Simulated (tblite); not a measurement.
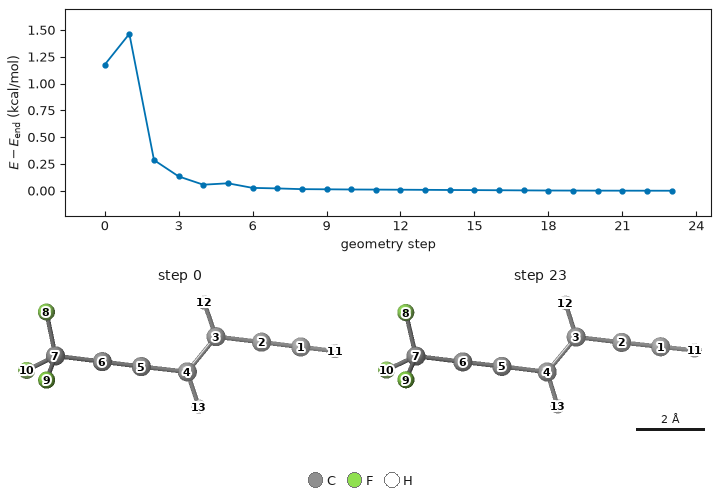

First and last geometry of a relaxation of C7H3F3, with the history of the run. Style: ball-and-stick. Shown at a tilt.

Method: GFN2-xTB geometry optimisation, gas phase in tblite 0.8.0. 

What do the curves and the structures tell?

It converged. The energy falls by 1.18 kcal/mol in 23 geometry steps. H12 moves most after the best rigid fit: 0.038 Å. By element the largest moves are H 0.038 Å, F 0.025 Å, C 0.018 Å. Some distances before and after: C4–H13 1.103 → 1.082 Å, C4–C5 1.417 → 1.400 Å, C7–F10 1.361 → 1.345 Å, C1–C2 1.216 → 1.202 Å.

Cost: the GFN2-xTB geometry optimisation behind this (13 atoms in its input) took 0.09 s of wall time on one thread of Intel Xeon 6975P-C, with a peak memory of 0.18 GiB. The host was shared with other jobs, which can slow a run.
